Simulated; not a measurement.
# Amorphous Ge₂Sb₂Te₅: density of states by PBE and r²SCAN

Amorphous Ge₂Sb₂Te₅. The cell has 72 atoms. It was melted and quenched with a machine-learned potential, then relaxed with PBE. The same atoms were then run with PBE and r²SCAN, each at the Γ point alone. Each curve has its zero at its own highest filled level.

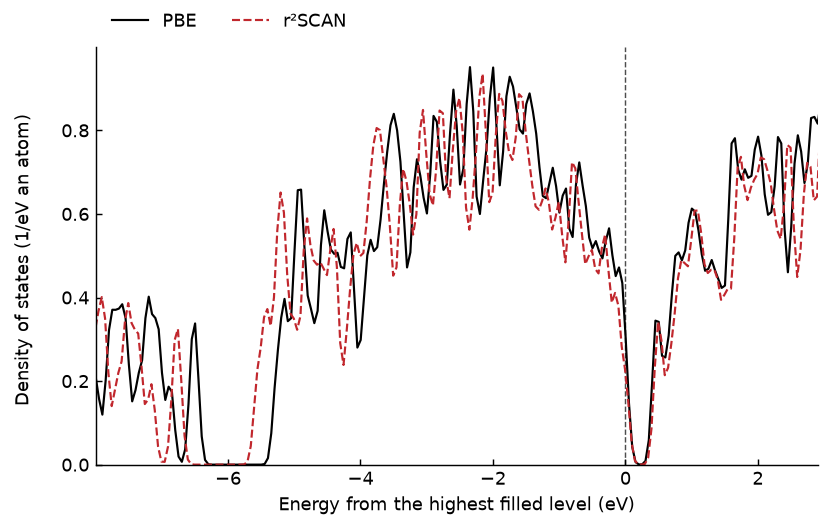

```
functional  gap (eV)
       PBE      0.45
    r²SCAN      0.47
```

From PBE to r²SCAN the gap grows by 0.02 eV, from 0.45 to 0.47 eV. Spin–orbit coupling is left out.

Unless a measurement is named, the values are calculated.

Run times and hardware (SCF and DOS, Ge2Sb2Te5, 72 atoms, k-mesh 1×1×1), all on 4 threads of AMD EPYC 7B13 (Zen 3), shared host:

| level | cutoff | wall time |
| --- | --- | --- |
| PBE+D3(BJ) | 420 eV | 30 s |
| r2SCAN+D3(BJ) | 500 eV | 65 s |
